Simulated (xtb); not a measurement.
# Energy and gradient calculation, with input and output: GePH3Cl2

GePH3Cl2, SMILES [PH2][GeH]([Cl])[Cl], computed with GFN2-xTB (xtb 6.7.1).

The geometry comes from this level: GFN2-xTB.

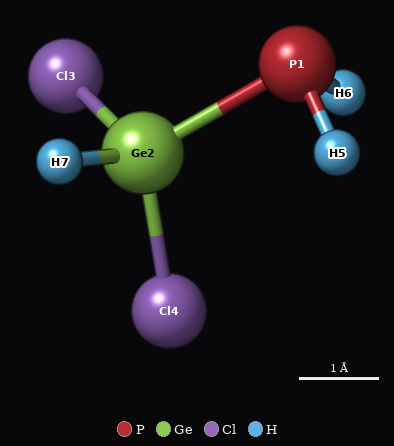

Figure 1. The structure (ball-and-stick view, seen at a tilt; atoms are numbered from 1 in the order of the input). Sticks mark near contacts. Bond lengths as drawn: Cl–Ge 2.13 to 2.14 Å, Ge–H 1.54 Å, Ge–P 2.34 Å and H–P 1.39 Å.

Input file (struc.xyz):
```
7

P     -0.305470     1.655750    -0.087030
Ge     0.560370    -0.515340    -0.016680
Cl     1.362420    -0.941850     1.905030
Cl    -0.909550    -2.024090    -0.390650
H     -1.086600     1.349050    -1.196920
H     -1.319430     1.293940     0.797420
H      1.698260    -0.817460    -1.011170
```

Launched with:
```bash
xtb struc.xyz --grad --acc 0.01 -u 0 > xtb.out 2> xtb.err
```

Output:
```
* xtb version 6.7.1
   ID    Z sym.   atoms
    1   15 P      1
    2   32 Ge     2
    3   17 Cl     3, 4
    4    1 H      5-7

           -------------------------------------------------
          |                Calculation Setup                |
           -------------------------------------------------

          program call               : xtb struc.xyz --grad --acc 0.01 -u 0
          coordinate file            : struc.xyz
          omp threads                :                     1

           -------------------------------------------------
          |                 G F N 2 - x T B                 |
           -------------------------------------------------

      * Hamiltonian:
        H0-scaling (s, p, d)           1.850000    2.230000    2.230000
        zeta-weighting                 0.500000
      * Dispersion:
        s8                             2.700000
        a1                             0.520000
        a2                             5.000000
        s9                             5.000000
      * Repulsion:
        kExp                           1.500000    1.000000
        rExp                           1.000000
      * Coulomb:
        alpha                          2.000000
        third order                    shell-resolved
        anisotropic                    true
        a3                             3.000000
        a5                             4.000000
        cn-shift                       1.200000
        cn-exp                         4.000000
        max-rad                        5.000000

          ...................................................
          :                      SETUP                      :
          :.................................................:
          :  # basis functions                  43          :
          :  # atomic orbitals                  39          :
          :  # shells                           15          :
          :  # electrons                        26          :
          :  max. iterations                   250          :
          :  Hamiltonian                  GFN2-xTB          :
          :  restarted?                      false          :
          :  GBSA solvation                  false          :
          :  PC potential                    false          :
          :  electronic temp.          300.0000000     K    :
          :  accuracy                    0.0100000          :
          :  -> integral cutoff          0.4500000E+02      :
          :  -> integral neglect         0.1000000E-09      :
          :  -> SCF convergence          0.1000000E-07 Eh   :
          :  -> wf. convergence          0.1000000E-05 e    :
          :  Broyden damping             0.4000000          :
          :  net charge                          0          :
          :  unpaired electrons                  0          :
          ...................................................

 iter      E             dE          RMSdq      gap      omega  full diag
   1    -15.0399713 -0.150400E+02  0.821E+00    4.37       0.0  T
   2    -14.9022377  0.137734E+00  0.775E+00    4.66       1.0  T
   3    -15.1992628 -0.297025E+00  0.316E+00    4.44       1.0  T
   4    -15.2135888 -0.143260E-01  0.581E-01    4.44       1.0  T
   5    -15.2132279  0.360835E-03  0.436E-01    4.45       1.0  T
   6    -15.2136652 -0.437214E-03  0.108E-01    4.44       1.0  T
   7    -15.2136660 -0.832420E-06  0.794E-02    4.44       1.0  T
   8    -15.2136821 -0.160677E-04  0.318E-02    4.44       1.2  T
   9    -15.2136837 -0.167692E-05  0.103E-02    4.44       3.7  T
  10    -15.2136839 -0.149519E-06  0.436E-03    4.44       8.7  T
  11    -15.2136839 -0.119652E-07  0.161E-03    4.44      23.5  T
  12    -15.2136839 -0.342948E-08  0.937E-04    4.44      40.3  T
  13    -15.2136839 -0.183234E-08  0.545E-04    4.44      69.4  T
  14    -15.2136839 -0.789472E-09  0.135E-04    4.44     279.7  T
  15    -15.2136839 -0.262830E-10  0.748E-05    4.44     505.0  T
  16    -15.2136839 -0.106049E-10  0.431E-05    4.44     877.8  T
  17    -15.2136839 -0.478018E-11  0.229E-05    4.44    1648.4  T
  18    -15.2136839 -0.185629E-11  0.973E-06    4.44    3882.9  T
  19    -15.2136839 -0.200728E-12  0.633E-06    4.44    5967.4  T

   *** convergence criteria satisfied after 19 iterations ***

         #    Occupation            Energy/Eh            Energy/eV
      -------------------------------------------------------------
         1        2.0000           -1.0580166             -28.7901
       ...           ...                  ...                  ...
         7        2.0000           -0.4710686             -12.8184
         8        2.0000           -0.4639678             -12.6252
         9        2.0000           -0.4534220             -12.3382
        10        2.0000           -0.4415670             -12.0157
        11        2.0000           -0.4376728             -11.9097
        12        2.0000           -0.4336810             -11.8011
        13        2.0000           -0.4109639             -11.1829 (HOMO)
        14                         -0.2477375              -6.7413 (LUMO)
        15                         -0.2223453              -6.0503
        16                         -0.1536634              -4.1814
        17                         -0.1462342              -3.9792
        18                         -0.0860138              -2.3406
       ...                                ...                  ...
        39                          1.2806510              34.8483
      -------------------------------------------------------------
                  HL-Gap            0.1632265 Eh            4.4416 eV
             Fermi-level           -0.3293507 Eh           -8.9621 eV

 SCC (total)                   0 d,  0 h,  0 min,  0.016 sec
 SCC setup                      ...        0 min,  0.000 sec (  1.031%)
 Dispersion                     ...        0 min,  0.000 sec (  0.282%)
 classical contributions        ...        0 min,  0.000 sec (  0.161%)
 integral evaluation            ...        0 min,  0.002 sec ( 13.177%)
 iterations                     ...        0 min,  0.010 sec ( 62.539%)
 molecular gradient             ...        0 min,  0.004 sec ( 21.694%)
 printout                       ...        0 min,  0.000 sec (  0.985%)

         :::::::::::::::::::::::::::::::::::::::::::::::::::::
         ::                     SUMMARY                     ::
         :::::::::::::::::::::::::::::::::::::::::::::::::::::
         :: total energy             -15.182505541820 Eh    ::
         :: gradient norm              0.000267554644 Eh/a0 ::
         :: HOMO-LUMO gap              4.441617975688 eV    ::
         ::.................................................::
         :: SCC energy               -15.213678388586 Eh    ::
         :: -> isotropic ES           -0.001274501465 Eh    ::
         :: -> anisotropic ES         -0.001125349064 Eh    ::
         :: -> anisotropic XC          0.002506899129 Eh    ::
         :: -> dispersion             -0.006268002492 Eh    ::
         :: repulsion energy           0.031172846766 Eh    ::
         :: add. restraining           0.000000000000 Eh    ::
         :: total charge               0.000000000000 e     ::
         :::::::::::::::::::::::::::::::::::::::::::::::::::::

           -------------------------------------------------
          |                Property Printout                |
           -------------------------------------------------

    * Orbital Energies and Occupations

         #    Occupation            Energy/Eh            Energy/eV
      -------------------------------------------------------------
         1        2.0000           -1.0580166             -28.7901
         2        2.0000           -1.0565453             -28.7501
         3        2.0000           -0.6851688             -18.6444
         4        2.0000           -0.6357439             -17.2995
         5        2.0000           -0.4910221             -13.3614
         6        2.0000           -0.4782177             -13.0130
         7        2.0000           -0.4710686             -12.8184
         8        2.0000           -0.4639678             -12.6252
         9        2.0000           -0.4534220             -12.3382
        10        2.0000           -0.4415670             -12.0157
        11        2.0000           -0.4376728             -11.9097
        12        2.0000           -0.4336810             -11.8011
        13        2.0000           -0.4109639             -11.1829 (HOMO)
        14                         -0.2477375              -6.7413 (LUMO)
        15                         -0.2223453              -6.0503
        16                         -0.1536634              -4.1814
        17                         -0.1462342              -3.9792
        18                         -0.0860138              -2.3406
        19                         -0.0552785              -1.5042
        20                         -0.0365983              -0.9959
        21                         -0.0062082              -0.1689
        22                          0.0037837               0.1030
        23                          0.0137734               0.3748
        24                          0.0153817               0.4186
       ...                                ...                  ...
        39                          1.2806510              34.8483
      -------------------------------------------------------------
                  HL-Gap            0.1632265 Eh            4.4416 eV
             Fermi-level           -0.3293507 Eh           -8.9621 eV

     #   Z          covCN         q      C6AA      α(0)
     1  15 P        2.892    -0.035   161.865    22.861
     2  32 Ge       3.495     0.253   169.074    23.473
     3  17 Cl       0.817    -0.175   104.550    15.642
     4  17 Cl       0.816    -0.178   104.637    15.648
     5   1 H        0.977     0.068     2.096     2.262
     6   1 H        0.977     0.074     2.040     2.232
     7   1 H        0.927    -0.007     3.190     2.793

 Mol. C6AA /au·bohr⁶  :       2569.738755
 Mol. C8AA /au·bohr⁸  :     134501.405580
 Mol. α(0) /au        :         84.911629

Wiberg/Mayer (AO) data.
largest (>0.10) Wiberg bond orders for each atom

 ---------------------------------------------------------------------------
     #   Z sym  total        # sym  WBO       # sym  WBO       # sym  WBO
 ---------------------------------------------------------------------------
     1  15 P    3.071 --     5 H    0.952     6 H    0.944     2 Ge   0.882
                             7 H    0.124
     2  32 Ge   3.959 --     3 Cl   1.133     4 Cl   1.111     1 P    0.882
                             7 H    0.755
     3  17 Cl   1.331 --     2 Ge   1.133
     4  17 Cl   1.324 --     2 Ge   1.111
     5   1 H    0.995 --     1 P    0.952
     6   1 H    0.995 --     1 P    0.944
     7   1 H    1.000 --     2 Ge   0.755     1 P    0.124
 ---------------------------------------------------------------------------

Topologies differ in total number of bonds
Writing topology from bond orders to xtbtopo.mol

molecular dipole:
                 x           y           z       tot (Debye)
 q only:       -0.205       1.003      -0.531
   full:       -0.257       0.536      -0.503       1.980
molecular quadrupole (traceless):
                xx          xy          yy          xz          yz          zz
 q only:        1.388      -2.003      -1.078      -2.659       0.749      -0.310
  q+dip:        2.133      -2.357      -2.426      -2.859       0.500       0.293
   full:        2.167      -3.100      -2.689      -2.766       0.251       0.521

           -------------------------------------------------
          | TOTAL ENERGY              -15.182505541820 Eh   |
          | GRADIENT NORM               0.000267554644 Eh/α |
          | HOMO-LUMO GAP               4.441617975688 eV   |
           -------------------------------------------------

------------------------------------------------------------------------
------------------------------------------------------------------------
 total:
 *  cpu-time:     0 d,  0 h,  0 min,  0.030 sec
 * ratio c/w:     1.000 speedup
 SCF:
 *  cpu-time:     0 d,  0 h,  0 min,  0.016 sec
 * ratio c/w:     1.000 speedup
```

Standard error:
```
normal termination of xtb
```

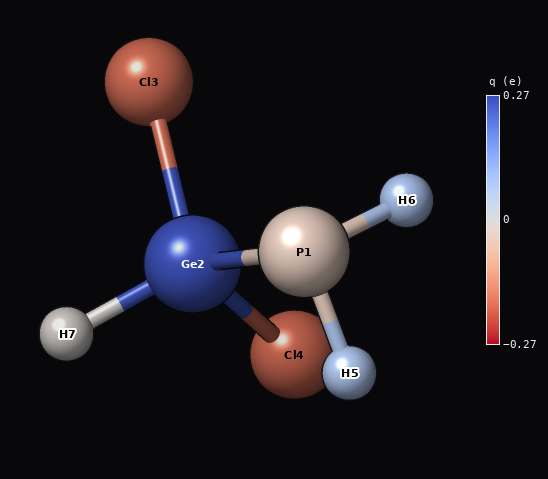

Figure 2. Mulliken charges, as the colour of each atom (ball-and-stick view, seen at an oblique angle; atoms are numbered from 1 in the order of the input). By element: P −0.03, Ge +0.25, Cl −0.18 and H −0.01 to +0.07 e.

Key numbers:

| quantity | value |
| --- | --- |
| outcome | converged |
| electrons treated | 26 |
| total energy | −15.182506 hartree |
| dispersion energy | −0.006268 hartree |
| basis functions | 43 |
| largest force | 0.007 eV/Å |
| HOMO | −11.18 eV |
| LUMO | −6.74 eV |
| dipole moment | 1.98 D |
| hardware | 1 thread of Intel Xeon (Sapphire Rapids), 64 GiB of memory available, shared host |
| peak memory | 0.072 GiB |

Notes:

Settings chosen away from the usual ones: method = gfn2-xtb; task = gradient; x = {"accuracy": 0.01}.
